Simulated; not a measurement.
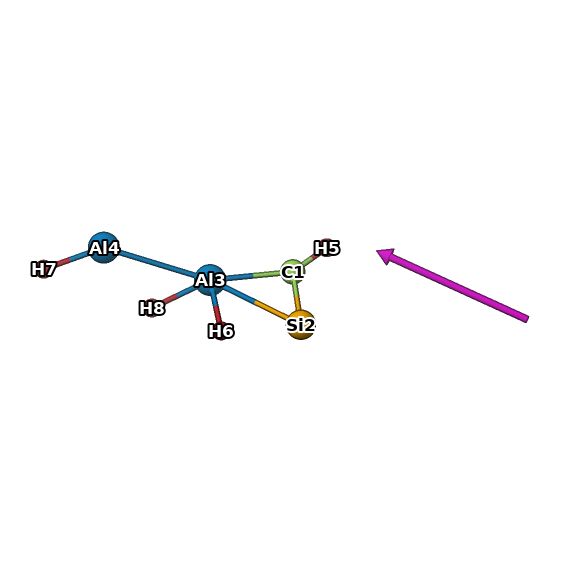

The arrow beside the molecule shows the direction of the dipole moment, from the negative to the positive end (its length means nothing). The computed structure is the end point of a PBE0-D4/def2-TZVP optimisation. No frequency run is at hand to confirm it as a minimum. Level of theory: RKS PBE0-D4/def2-TZVP.

How large is the dipole moment?

Answer. 3.10 D; it points from the side of Si2 to the side of H7 (the outermost atoms at the two ends).

Timing: the PBE0-D4/def2-TZVP run behind this (8 atoms in its input) took 47 s of wall time on 2 threads of AMD EPYC 7R13. The host was shared with other jobs. The program was a development build.
